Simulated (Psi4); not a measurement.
# How methods differ on GeICl3 (SMILES [Cl][Ge]([Cl])([Cl])[I])

The species is GeICl3 (5 atoms), meant as a singlet with charge 0. SMILES: `[Cl][Ge]([Cl])([Cl])[I]`. Geometry: optimised at PBE0/def2-TZVP.

Each level gives the HOMO–LUMO gap (eV). The values are calculated.

```json
{"level": "PBE-D4/def2-TZVPP (density fitting, core potential)", "kind": "GGA", "program": "Psi4", "value (eV)": "3.70", "CPU time": "67 s"}
{"level": "r2SCAN-D4/def2-TZVPP (density fitting, core potential)", "kind": "meta-GGA", "program": "Psi4", "value (eV)": "4.19", "CPU time": "3.3 min"}
{"level": "B3LYP-D4/def2-TZVPP (density fitting, core potential)", "kind": "global hybrid", "program": "Psi4", "value (eV)": "5.20", "CPU time": "67 s"}
{"level": "PBE0-D4/def2-TZVPP (density fitting, core potential)", "kind": "global hybrid", "program": "Psi4", "value (eV)": "5.75", "CPU time": "70 s"}
{"level": "wB97M-V/def2-TZVPP (density fitting, core potential)", "kind": "range-separated hybrid", "program": "Psi4", "value (eV)": "9.85", "CPU time": "3.9 min"}
```

The values span 3.70 to 9.85 eV. Orbital gaps aren't excitation energies; they tend to grow with the share of exact exchange. Times are those of the runs behind each value, whatever else they computed, on shared processors: orders of magnitude only.

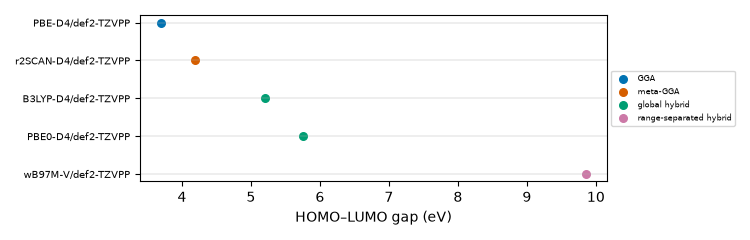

The values of the table, level by level.

Hardware used for the timed runs behind this: 2 threads of Intel Xeon at 2.5 GHz (Skylake/Cascade Lake). The hosts were shared with other jobs.
